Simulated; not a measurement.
# k/cubic: the cell at several levels of theory, part 2 of 3

The system is k/cubic, cubic fluorite host, a generated structure that needn't be the ground state.

Plane waves.

### Step 3. r2SCAN: cell and atoms

Start: the result of step 2.

The input, input.yaml:

```yaml
crystal:
  lattice:
    - [3.4508654521, -4.9028374915, 0.0]
    - [3.4508654521, 4.9028374915, 0.0]
    - [0.0, 0.0, 3.4819666809]
  atoms:
    - { symbol: Ti, position: [0.0, 0.0, 0.0] }
    - { symbol: O, position: [0.3690295325, 0.6309704675, 0.5] }
    - { symbol: O, position: [0.122517356, 0.877482644, 0.5] }
    - { symbol: Ti, position: [0.5, 0.0, 0.5] }
    - { symbol: O, position: [0.885548051, 0.6306259497, 0.0] }
    - { symbol: O, position: [0.6306259497, 0.885548051, 0.0] }
    - { symbol: Ti, position: [0.0, 0.5, 0.5] }
    - { symbol: O, position: [0.3693740503, 0.114451949, 0.0] }
    - { symbol: O, position: [0.114451949, 0.3693740503, 0.0] }
    - { symbol: Hf, position: [0.5, 0.5, 0.0] }
    - { symbol: O, position: [0.877482644, 0.122517356, 0.5] }
    - { symbol: O, position: [0.6309704675, 0.3690295325, 0.5] }
kpoints:
  mp_grid: { grid: [4, 4, 6] }
hamiltonian:
  xc: r2scan
scf:
  occupations: { method: fermi_dirac, width: 0.02 }
relax:
  f_tol: 0.005
  cell: {}
output:
  write_density: true
  write_potential: true
  elf: true
  volumetric_format: npy
```

Log:

```text
Engine: dft, x86_64-unknown-linux-gnu
Pseudopotentials: kind: paw
Pseudopotential: Ti, paw, valence charge 12, recommended cutoff 500 eV (meta_gga), Ti.paw
Pseudopotential: O, paw, valence charge 6, recommended cutoff 500 eV (meta_gga), O.paw
Pseudopotential: Hf, paw, valence charge 26, recommended cutoff 500 eV (meta_gga), Hf.paw
Functional definition: r2SCAN
  parameter k0 = 0.174
  parameter k1 = 0.065
  parameter a1 = 4.9479
  exchange = r2scan_x(k0 = k0, k1 = k1, a1 = a1)
  correlation = r2scan_c
Crystal: 12 atoms, lattice volume = 117.823 Å³
Basis set: ecut = 500 eV, 2977 PW (Γ), exchange–correlation on 180×180×108 points (64 copies of the dense FFT grid, shifted against one another)
Bands: 67, of which v1, the nominal top of the filled ones, is band 55 counted from 1 (54 counted from 0)
Symmetry: 8 space group operations
Space group: Cmmm (ITA 65), of the structure as read, at distance tolerance 4.9e-5 Å
k-points: 28 of 96
Non-local potential: Ti, projectors of the file, l = 0: 3, l = 1: 2, l = 2: 3, l = 3: 1
Non-local potential: O, projectors of the file, l = 0: 2, l = 1: 2, l = 2: 1
Non-local potential: Hf, projectors of the file, l = 0: 3, l = 1: 2, l = 2: 2, l = 3: 3
PAW form: soft (Blöchl's): semilocal exchange-correlation on the pseudo side does not see the compensation charge
PAW frozen core: Ti, regenerated for the run's functional (the file was generated under x = pbe(κ = 0.804, μ = 0.2195149727645171), c = pbe(β = 0.06672455060314922))
PAW frozen core: O, regenerated for the run's functional (the file was generated under x = pbe(κ = 0.804, μ = 0.2195149727645171), c = pbe(β = 0.06672455060314922))
PAW frozen core: Hf, regenerated for the run's functional (the file was generated under x = pbe(κ = 0.804, μ = 0.2195149727645171), c = pbe(β = 0.06672455060314922))
PAW one-centre angular grid: Ti, 590 points (default); XC on 160 Gauss nodes
PAW one-centre angular grid: O, 302 points (default); XC on 160 Gauss nodes
PAW one-centre angular grid: Hf, 974 points (default); XC on 160 Gauss nodes
Initial density: superposition of atomic densities (neutral atoms: chi_scale 0, normalization atom), corrected by the library's trained network
Initial wavefunctions: pseudopotential atomic-orbital guess
Functional: x = r2scan, c = r2scan; τ floored in thin density (d = 2e-4 eV/Å³)
SCF iter   1: F=—  HF=-27812.157099 eV  |F-HF|=—  |Δ(HF+E_count)|=         —  Δρ=2.90e-2  dr2=1.20e0  dr2_τ=8.41e-1  ethr=1.77e-3  ⟨swp⟩=5.9  Hψ=6301  notcnv=0
preconditioner: auto → Resta (q_TF=auto, 2.697 Å⁻¹)  ε∞=4.9  [insulator: Δε(μ)=2.113 eV  Ē_g=17.486 eV  σ=0.020 eV  W_gap=1.00  n_scr=36 (ndim 8)  ℏωp=34.5 eV  f_vac=0.034  D(μ)=0.00/eV (n_scr^D=0)  ε∞_Penn≈4.9]
SCF iter   2: F=—  HF=-27812.322460 eV  |F-HF|=—  |Δ(HF+E_count)|=   1.65e-1  Δρ=1.54e-2  dr2=1.95e-1  dr2_τ=7.11e-2  ethr=1.09e-3  ⟨swp⟩=3.6  Hψ=3804  notcnv=0  defer=168
SCF iter   3: F=—  HF=-27812.298663 eV  |F-HF|=—  |Δ(HF+E_count)|=   2.38e-2  Δρ=4.48e-3  dr2=1.57e-2  dr2_τ=1.47e-3  ethr=1.77e-4  ⟨swp⟩=2.0  Hψ=2669  notcnv=0  defer=168
SCF iter   4: F=—  HF=-27812.299670 eV  |F-HF|=—  |Δ(HF+E_count)|=   1.01e-3  Δρ=2.20e-3  dr2=3.97e-3  dr2_τ=7.16e-4  ethr=1.42e-5  ⟨swp⟩=2.0  Hψ=2578  notcnv=0  defer=168
SCF iter   5: F=—  HF=-27812.299447 eV  |F-HF|=—  |Δ(HF+E_count)|=   2.23e-4  Δρ=5.42e-4  dr2=3.34e-4  dr2_τ=3.07e-5  ethr=3.61e-6  ⟨swp⟩=2.0  Hψ=2792  notcnv=0  defer=168
SCF iter   6: F=—  HF=-27812.298486 eV  |F-HF|=—  |Δ(HF+E_count)|=   9.60e-4  Δρ=1.62e-4  dr2=2.92e-5  dr2_τ=2.50e-6  ethr=3.04e-7  ⟨swp⟩=2.0  Hψ=2559  notcnv=0  defer=168
SCF iter   7: F=—  HF=-27812.298756 eV  |F-HF|=—  |Δ(HF+E_count)|=   2.69e-4  Δρ=8.45e-5  dr2=9.20e-6  dr2_τ=9.82e-7  ethr=2.65e-8  ⟨swp⟩=2.0  Hψ=2721  notcnv=0  defer=168
SCF iter   8: F=—  HF=-27812.298754 eV  |F-HF|=—  |Δ(HF+E_count)|=   1.49e-6  Δρ=1.93e-5  dr2=5.93e-7  dr2_τ=4.05e-8  ethr=8.36e-9  ⟨swp⟩=2.0  Hψ=2800  notcnv=0  defer=168
SCF iter   9: F=—  HF=-27812.298754 eV  |F-HF|=—  |Δ(HF+E_count)|=   5.64e-8  Δρ=1.33e-5  dr2=1.84e-7  dr2_τ=2.42e-8  ethr=9.09e-11  ⟨swp⟩=9.0  Hψ=13241  notcnv=0
SCF iter  10: F=-27812.298754 eV  HF=-27812.298754 eV  |F-HF|=2.01e-8  |Δ(HF+E_count)|=   2.73e-8  Δρ=5.13e-6  dr2=2.71e-8  dr2_τ=4.89e-9  ethr=9.09e-11  ⟨swp⟩=9.0  Hψ=12106  notcnv=0
SCF 1 converged in 10 iterations: F = -27812.298754 eV  dr2 = 2.71e-8
relax step   1: F+E_penalty+E_count = -27812.29875445 eV  Δ(F+E_penalty+E_count) = +0.000e0 eV  max|allowed force component| = 4.749e-2 eV/Å  Δτ_max = 0.0000 Å  P = -5.954 GPa  Ω = 117.823 Å³  (10 SCF iters, dr2 threshold 1.00e-7 eV, accepted)
Crystal: 12 atoms, lattice volume = 115.488 Å³
Basis set: ecut = 500 eV, 2949 PW (Γ), exchange–correlation on 180×180×108 points (64 copies of the dense FFT grid, shifted against one another)
Initial density: handed on by an earlier stage of this run
Initial wavefunctions: those handed on with the density
iter 1 solved again at ethr=2.49e-5 eV; its pass at ethr=3.10e-3 eV (dr2=2.74e-2 eV) is discarded
SCF iter   1: F=—  HF=-27812.322018 eV  |F-HF|=—  |Δ(HF+E_count)|=         —  Δρ=4.26e-3  dr2=2.90e-2  dr2_τ=4.57e-2  ethr=2.49e-5  ⟨swp⟩=2.4  Hψ=9348  notcnv=0
preconditioner: auto → Resta (q_TF=auto, 2.706 Å⁻¹)  ε∞=5.1  [insulator: Δε(μ)=1.680 eV  Ē_g=17.245 eV  σ=0.020 eV  W_gap=1.00  n_scr=36 (ndim 8)  ℏωp=34.9 eV  f_vac=0.033  D(μ)=0.00/eV (n_scr^D=0)  ε∞_Penn≈5.1]
SCF iter   2: F=—  HF=-27812.350134 eV  |F-HF|=—  |Δ(HF+E_count)|=   2.81e-2  Δρ=1.83e-3  dr2=4.54e-3  dr2_τ=9.54e-4  ethr=2.49e-5  ⟨swp⟩=2.5  Hψ=3265  notcnv=0
SCF iter   3: F=—  HF=-27812.349252 eV  |F-HF|=—  |Δ(HF+E_count)|=   8.82e-4  Δρ=8.84e-4  dr2=1.45e-3  dr2_τ=6.87e-5  ethr=4.13e-6  ⟨swp⟩=2.1  Hψ=2678  notcnv=0  defer=168
SCF iter   4: F=—  HF=-27812.349536 eV  |F-HF|=—  |Δ(HF+E_count)|=   2.85e-4  Δρ=4.87e-4  dr2=4.33e-4  dr2_τ=2.15e-5  ethr=1.32e-6  ⟨swp⟩=2.0  Hψ=2432  notcnv=0  defer=168
SCF iter   5: F=—  HF=-27812.349213 eV  |F-HF|=—  |Δ(HF+E_count)|=   3.24e-4  Δρ=1.62e-4  dr2=3.89e-5  dr2_τ=2.45e-6  ethr=3.93e-7  ⟨swp⟩=2.0  Hψ=2884  notcnv=0  defer=168
SCF iter   6: F=—  HF=-27812.349214 eV  |F-HF|=—  |Δ(HF+E_count)|=   1.32e-6  Δρ=6.88e-5  dr2=6.75e-6  dr2_τ=7.50e-7  ethr=3.53e-8  ⟨swp⟩=2.0  Hψ=3057  notcnv=0  defer=168
SCF iter   7: F=-27812.349213 eV  HF=-27812.349213 eV  |F-HF|=6.56e-7  |Δ(HF+E_count)|=   5.89e-7  Δρ=2.85e-5  dr2=1.04e-6  dr2_τ=1.06e-7  ethr=1.09e-9  ⟨swp⟩=9.4  Hψ=19688  notcnv=0
SCF 2 converged in 7 iterations: F = -27812.349213 eV  dr2 = 1.04e-6
relax step   2: F+E_penalty+E_count = -27812.34921269 eV  Δ(F+E_penalty+E_count) = -5.046e-2 eV  max|allowed force component| = 1.085e-1 eV/Å  Δτ_max = 0.0046 Å  P = -0.715 GPa  Ω = 115.488 Å³  energy of the carried Pulay correction = +1.722e-3 eV  (7 SCF iters, dr2 threshold 1.20e-6 eV, accepted)
Crystal: 12 atoms, lattice volume = 115.133 Å³
Basis set: ecut = 500 eV, 2933 PW (Γ), exchange–correlation on 180×180×108 points (64 copies of the dense FFT grid, shifted against one another)
iter 1 solved again at ethr=3.85e-7 eV; its pass at ethr=3.10e-3 eV (dr2=4.23e-4 eV) is discarded
SCF iter   1: F=—  HF=-27812.350216 eV  |F-HF|=—  |Δ(HF+E_count)|=         —  Δρ=6.48e-4  dr2=3.93e-4  dr2_τ=6.15e-3  ethr=3.85e-7  ⟨swp⟩=2.2  Hψ=9359  notcnv=0
preconditioner: auto → Resta (q_TF=auto, 2.708 Å⁻¹)  ε∞=5.1  [insulator: Δε(μ)=1.635 eV  Ē_g=17.210 eV  σ=0.020 eV  W_gap=1.00  n_scr=36 (ndim 8)  ℏωp=35.0 eV  f_vac=0.035  D(μ)=0.00/eV (n_scr^D=0)  ε∞_Penn≈5.1]
SCF iter   2: F=—  HF=-27812.351298 eV  |F-HF|=—  |Δ(HF+E_count)|=   1.08e-3  Δρ=2.81e-4  dr2=8.20e-5  dr2_τ=1.48e-5  ethr=3.57e-7  ⟨swp⟩=2.0  Hψ=3304  notcnv=0
SCF iter   3: F=—  HF=-27812.351297 eV  |F-HF|=—  |Δ(HF+E_count)|=   7.36e-7  Δρ=1.56e-4  dr2=2.44e-5  dr2_τ=1.99e-6  ethr=7.45e-8  ⟨swp⟩=2.0  Hψ=2382  notcnv=0
SCF iter   4: F=—  HF=-27812.351298 eV  |F-HF|=—  |Δ(HF+E_count)|=   5.31e-7  Δρ=5.49e-5  dr2=3.20e-6  dr2_τ=2.90e-7  ethr=2.22e-8  ⟨swp⟩=2.0  Hψ=2736  notcnv=0
SCF iter   5: F=-27812.351298 eV  HF=-27812.351298 eV  |F-HF|=2.71e-7  |Δ(HF+E_count)|=   1.44e-7  Δρ=2.08e-5  dr2=5.82e-7  dr2_τ=5.92e-8  ethr=1.09e-9  ⟨swp⟩=9.0  Hψ=14293  notcnv=0
SCF 3 converged in 5 iterations: F = -27812.351298 eV  dr2 = 5.82e-7
relax step   3: F+E_penalty+E_count = -27812.35129790 eV  Δ(F+E_penalty+E_count) = -2.085e-3 eV  max|allowed force component| = 3.194e-2 eV/Å  Δτ_max = 0.0054 Å  P = +0.044 GPa  Ω = 115.133 Å³  energy of the carried Pulay correction = +1.988e-3 eV  (5 SCF iters, dr2 threshold 1.20e-6 eV, accepted)
[... 8 lines left out ...]
relax step   4: F+E_penalty+E_count = -27812.35136462 eV  Δ(F+E_penalty+E_count) = -6.672e-5 eV  max|allowed force component| = 2.142e-3 eV/Å  Δτ_max = 0.0012 Å  P = +0.012 GPa  Ω = 115.150 Å³  energy of the carried Pulay correction = +1.975e-3 eV  (4 SCF iters, dr2 threshold 6.38e-8 eV, accepted)
Initial wavefunctions: pseudopotential atomic-orbital guess (no wavefunctions were taken with the density)
iter 1 solved again at ethr=3.51e-8 eV; its pass at ethr=3.10e-3 eV (dr2=3.86e-5 eV) is discarded
SCF iter   1: F=—  HF=-27812.349097 eV  |F-HF|=—  |Δ(HF+E_count)|=         —  Δρ=8.30e-5  dr2=7.77e-7  dr2_τ=4.07e-6  ethr=3.51e-8  ⟨swp⟩=3.6  Hψ=11877  notcnv=0
preconditioner: auto → Resta (q_TF=auto, 2.708 Å⁻¹)  ε∞=5.1  [insulator: Δε(μ)=1.626 eV  Ē_g=17.205 eV  σ=0.020 eV  W_gap=1.00  n_scr=36 (ndim 8)  ℏωp=34.9 eV  f_vac=0.035  D(μ)=0.00/eV (n_scr^D=0)  ε∞_Penn≈5.1]
SCF iter   2: F=—  HF=-27812.349346 eV  |F-HF|=—  |Δ(HF+E_count)|=   2.49e-4  Δρ=4.36e-5  dr2=2.23e-7  dr2_τ=2.82e-7  ethr=7.07e-10  ⟨swp⟩=2.0  Hψ=2836  notcnv=0
SCF iter   3: F=—  HF=-27812.349346 eV  |F-HF|=—  |Δ(HF+E_count)|=   4.34e-7  Δρ=1.03e-5  dr2=8.47e-8  dr2_τ=1.72e-8  ethr=2.03e-10  ⟨swp⟩=2.0  Hψ=2968  notcnv=0
SCF iter   4: F=—  HF=-27812.349346 eV  |F-HF|=—  |Δ(HF+E_count)|=   1.04e-8  Δρ=1.61e-6  dr2=1.69e-9  dr2_τ=6.13e-10  ethr=7.70e-11  ⟨swp⟩=2.0  Hψ=2723  notcnv=0
SCF iter   5: F=—  HF=-27812.349346 eV  |F-HF|=—  |Δ(HF+E_count)|=  1.67e-10  Δρ=4.80e-7  dr2=1.64e-10  dr2_τ=3.62e-11  ethr=1.54e-12  ⟨swp⟩=2.0  Hψ=2945  notcnv=0
SCF iter   6: F=-27812.349346 eV  HF=-27812.349346 eV  |F-HF|=4.00e-11  |Δ(HF+E_count)|=  1.49e-10  Δρ=1.79e-7  dr2=3.63e-11  dr2_τ=6.09e-12  ethr=1.00e-12  ⟨swp⟩=6.0  Hψ=8296  notcnv=0
SCF 5 converged in 6 iterations: F = -27812.349346 eV  dr2 = 3.63e-11
relax step   5: F+E_penalty+E_count = -27812.34934617 eV  Δ(F+E_penalty+E_count) = +2.018e-3 eV  max|allowed force component| = 2.156e-3 eV/Å  Δτ_max = 0.0000 Å  P = +0.025 GPa  Ω = 115.150 Å³  stress off target by 3.74e-2 GPa  SCF on the basis re-selected at this cell (its energy is not comparable with the rows above)  (6 SCF iters)
basis re-selected at this cell: Δ(F+E_penalty+E_count) = +2.018e-3 eV, ΔP = +0.013 GPa vs the last step (what re-selecting the basis moved, of the pressure what is left beyond the Pulay correction that the steps carried, after the strain that the cell walked since its last selection, with what the two solves' SCF thresholds leave and, on support functions, any second-order correction that the steps lacked; it is no measure of the basis error at this ecutwfc). This SCF's stress stands 3.74e-2 GPa from its target on what of the cell is left free (relax.cell.stress_tol is 5.00e-2 GPa) and its largest allowed force component is 2.16e-3 eV/Å (relax.f_tol is 5.00e-3 eV/Å): within both
SCF converged after 6 iterations
Free energy (F): -27812.349346 eV
Harris-Foulkes:  -27812.349346 eV  (|F-HF|=4.00e-11)
Internal energy: -27812.349346 eV  (E = F + TS)
E sigma→0 (E₀):  -27812.349346 eV
Fermi energy:    13.896392 eV
--- Per-component energies (eV) ---
  E_band       = -490.002314
  E_kinetic    = 2655.701674
  E_local      = -10270.410131  (includes V_loc(G=0)·N_el)
  E_nonlocal   = -862.382367
  E_hartree    = 4418.012750
  E_xc         = -1158.109320
  E_vxc        = -1547.890610  (∫ρ·V_xc dr)
  E_paw        = -11391.927931  (= ΣΔE_a)
  E_vpaw       = 603.812524  (= ΣTr[D̂ρ^β])
  E_aug_tail   = 0.007919  (compensation charges beyond the density's cutoff)
  E_vtau       = 95.133156  (kinetic-family band-sum trace: ∫τ·v_τ [+ j·A + Jᵃ·Aᵃ] dr)
  E_ewald      = -11202.547562
  E_core_change = -0.694377  (= ΣΔE_core)
  E_smearing   = -0.000000  (= −TS)
  E_closure    = 0.000000  (closes the sum)
  Σ components = -27812.349346   (vs F -27812.349346, Δ=0.00e0)
--- Forces (eV/Å), atoms counted from 1 ---
  atom   1  Ti     0.00000000    -0.00000000     0.00000000
  atom   2  O      0.00000000     0.00017841    -0.00000000
  atom   3  O     -0.00000000     0.00192533     0.00000000
  atom   4  Ti     0.00000000    -0.00000000     0.00000000
  atom   5  O      0.00000857    -0.00215637    -0.00000000
  atom   6  O      0.00000857     0.00215637     0.00000000
  atom   7  Ti     0.00000000     0.00000000    -0.00000000
  atom   8  O     -0.00000857    -0.00215637    -0.00000000
  atom   9  O     -0.00000857     0.00215637     0.00000000
  atom  10  Hf     0.00000000     0.00000000     0.00000000
  atom  11  O      0.00000000    -0.00192533    -0.00000000
  atom  12  O     -0.00000000    -0.00017841     0.00000000
  max |Σ_I F_I| component: 4.61e-19 eV/Å
--- Stress (GPa, compression-positive) ---
        0.037222       0.000000       0.000000
        0.000000       0.037352      -0.000000
        0.000000      -0.000000       0.000934
  P = ⅓ Tr σ = 0.0252 GPa (0.252 kbar)
--- Band table (eV; the first three rows and the last of 28) ---
  k-point 0: bands = ["-49.8173", "-47.0071", "-47.0001", "-46.7140", "-22.2300", "-22.1677", "-22.1612", "-22.0566", "-22.0509", "-22.0484", "-21.8686", "-21.8069", "-21.7544", "-17.9764", "-17.9362", "-17.8018", "-7.5189", "-6.0973", "-6.0534", "-5.4680", "-5.3183", "-5.2504", "-5.0573", "-3.8580", "1.8418", "1.8495", "1.8714", "1.8805", "1.8810", "1.8813", "1.9273", "5.8812", "6.9841", "6.9945", "7.0098", "8.0891", "8.1373", "8.1828", "8.2242", "8.5396", "8.6022", "9.6144", "9.6710", "9.7365", "9.7871", "10.4586", "10.5461", "10.6575", "10.7000", "11.0144", "11.1001", "12.1856", "12.2136", "12.2390", "13.0755", "14.7022", "14.7330", "14.8778", "15.0538", "15.1725", "15.3128", "16.1395", "16.5632", "16.7263", "17.0969", "17.4860", "17.6361"]
  k-point 1: bands = ["-49.8151", "-47.0056", "-46.9987", "-46.7126", "-22.2254", "-22.1589", "-22.1484", "-22.0868", "-22.0786", "-22.0465", "-21.8722", "-21.8088", "-21.7857", "-17.9546", "-17.9321", "-17.9037", "-7.2824", "-5.9384", "-5.9331", "-5.5334", "-5.3316", "-5.2768", "-5.1030", "-4.0720", "1.8511", "1.8547", "1.8703", "1.8703", "1.8758", "1.8818", "1.9075", "6.1652", "7.1016", "7.2131", "7.4378", "7.6195", "7.7683", "8.2016", "8.2955", "8.3901", "8.6951", "8.9255", "9.0429", "10.1241", "10.5157", "10.5620", "10.6289", "10.6578", "11.0986", "11.1388", "11.2356", "11.6015", "11.6184", "12.2187", "12.9192", "14.8653", "15.0494", "15.0667", "15.2153", "15.3008", "15.4348", "16.2256", "16.5791", "16.7884", "17.0059", "17.3135", "17.6611"]
  k-point 2: bands = ["-49.8108", "-47.0024", "-46.9957", "-46.7097", "-22.2166", "-22.1466", "-22.1416", "-22.1383", "-22.1213", "-22.0357", "-21.8810", "-21.8476", "-21.8137", "-18.0990", "-17.9240", "-17.9105", "-6.7027", "-5.7247", "-5.7021", "-5.7004", "-5.3474", "-5.2378", "-5.1938", "-4.5342", "1.8514", "1.8586", "1.8645", "1.8652", "1.8751", "1.8837", "1.8864", "6.7916", "7.0376", "7.2353", "7.2508", "7.4854", "7.6328", "7.9192", "8.2810", "8.8790", "8.9979", "9.1145", "9.4075", "9.7802", "9.7972", "10.1823", "10.2096", "10.4894", "11.2320", "11.2703", "11.4740", "12.0156", "12.1027", "12.1369", "12.3818", "14.8793", "15.1967", "15.4432", "15.4585", "15.5160", "15.6027", "16.4448", "16.7248", "16.7421", "16.8979", "17.0945", "17.4972"]
  k-point 27: bands = ["-49.8086", "-47.0009", "-46.9942", "-46.7083", "-22.2172", "-22.1899", "-22.1833", "-22.1354", "-22.1326", "-22.0287", "-21.8719", "-21.8485", "-21.8039", "-18.1812", "-17.9165", "-17.8841", "-6.2791", "-5.9522", "-5.4867", "-5.4431", "-5.3707", "-5.2749", "-5.1721", "-5.0789", "1.8457", "1.8469", "1.8632", "1.8692", "1.8760", "1.8851", "1.8909", "5.8811", "5.8903", "8.0478", "8.1185", "8.1564", "8.2179", "8.4094", "8.5810", "8.5822", "8.7482", "9.6359", "9.6648", "9.7604", "9.7972", "10.4345", "10.5535", "10.6416", "10.7853", "10.9564", "11.0175", "11.0936", "11.1533", "13.0693", "13.0759", "14.8382", "15.0121", "15.1300", "15.2259", "15.2274", "15.3500", "16.1832", "16.2830", "16.4638", "16.8769", "16.9638", "17.4547"]
--- Relaxed structure (4 steps of the walk, 4 accepted, 1 SCFs on fresh bases) ---
  F+E_penalty+E_count = -27812.34934617 eV   max|allowed force component| = 2.156e-3 eV/Å   (the final SCF, on the basis selected at the relaxed cell)
  cell:  # Å, volume = 115.1499 Å³
    - [3.4254341663392758, -4.8655633142780825, 4.216278670349815e-18]
    - [3.4254341663392758, 4.8655633142780825, -4.216278670349813e-18]
    - [4.873151640218382e-34, -2.994376597837397e-18, 3.4544966915264856]
  atoms:
    - { symbol: Ti, position: [-1.382110581838037e-20, 1.3821105818380353e-20, 3.745053258738066e-36] }
    - { symbol: O, position: [0.36902319376410253, 0.6309768062358974, 0.5000000000000001] }
    - { symbol: O, position: [0.1226004547162905, 0.8773995452837096, 0.5000000000000001] }
    - { symbol: Ti, position: [0.5, 1.5385559720548414e-19, 0.5000000000000001] }
    - { symbol: O, position: [0.885442275200665, 0.6305455901711698, 1.986620650731388e-21] }
    - { symbol: O, position: [0.6305455901711698, 0.885442275200665, -1.9866206507318693e-21] }
    - { symbol: Ti, position: [-1.5385559720548424e-19, 0.5, 0.5000000000000001] }
    - { symbol: O, position: [0.36945440982883, 0.11455772479933518, 1.9866206507315323e-21] }
    - { symbol: O, position: [0.11455772479933518, 0.36945440982883, -1.9866206507316767e-21] }
    - { symbol: Hf, position: [0.5, 0.5, -1.3144877328209402e-34] }
    - { symbol: O, position: [0.8773995452837096, 0.1226004547162905, 0.5000000000000001] }
    - { symbol: O, position: [0.6309768062358974, 0.36902319376410253, 0.5000000000000001] }
```

Wall time 16 s (1 × NVIDIA H100 80GB HBM3 with 2 threads of AMD EPYC 7R13 (Zen 3), shared host); peak host memory 1.3 GiB.

The path of the relaxation:

```
step  energy change (meV/atom)  largest force (eV/Å)  pressure (GPa)  volume (Å³/atom)
   1                       0.0                0.0475           -5.95             9.819
   2                      -4.2                0.1085           -0.72             9.624
   3                      -4.4                0.0319            0.04             9.594
   4                      -4.4                0.0021            0.01             9.596
   5                      -4.2                0.0022            0.03             9.596
```

Step 5 solves the same cell on a plane-wave basis chosen anew, so the energy can jump there without a move.

The table lists every geometry solved, with passes on a fresh basis, whose energies don't compare exactly with the rows above.

```
                       before  after   change
                a (Å)   6.902  6.851  -0.74 %
                b (Å)   9.806  9.731  -0.76 %
                c (Å)   3.482  3.454  -0.79 %
     volume (Å³/atom)   9.819  9.596  -2.27 %
shortest distance (Å)   2.083  2.068  -0.75 %
          space group    Cmmm   Cmmm     same
```

The maps below are laid out on this run's own conventional cell (a, b, c = 6.851, 9.731, 3.454 Å).

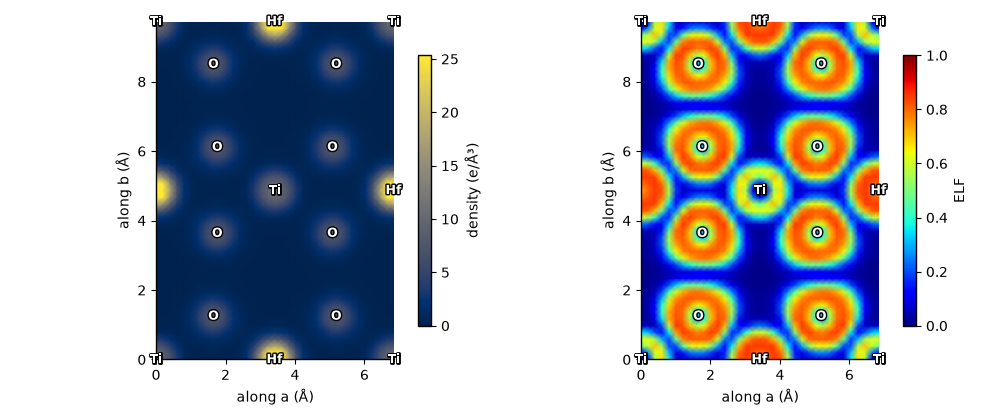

Density (left) and ELF (right) in a lattice plane of the grid's cell (edges 6.85 and 9.73 Å, at 0.000 of the third edge), which holds Ti and O and Hf. Only atoms in the plane are labelled; the density scale stops at 25.34 e/Å³. Both are smooth fields of the valence electrons: close to the nuclei they are not physical.

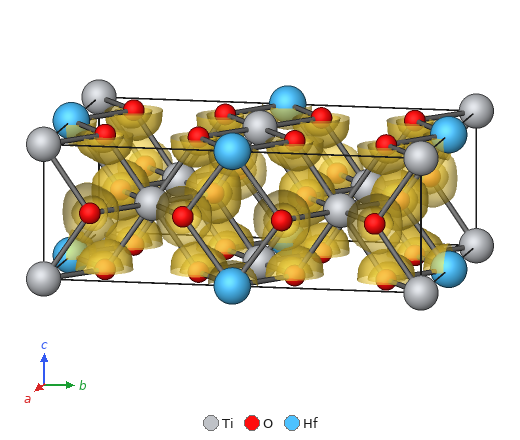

Surface of ELF = 0.78, drawn in one cell.

The highest ELF values outside the cores: 0.85 in the shell around O, 0.6 Å from O; 0.84 on the O–Ti line, 0.7 Å from O.

[end of part 2 of 3]
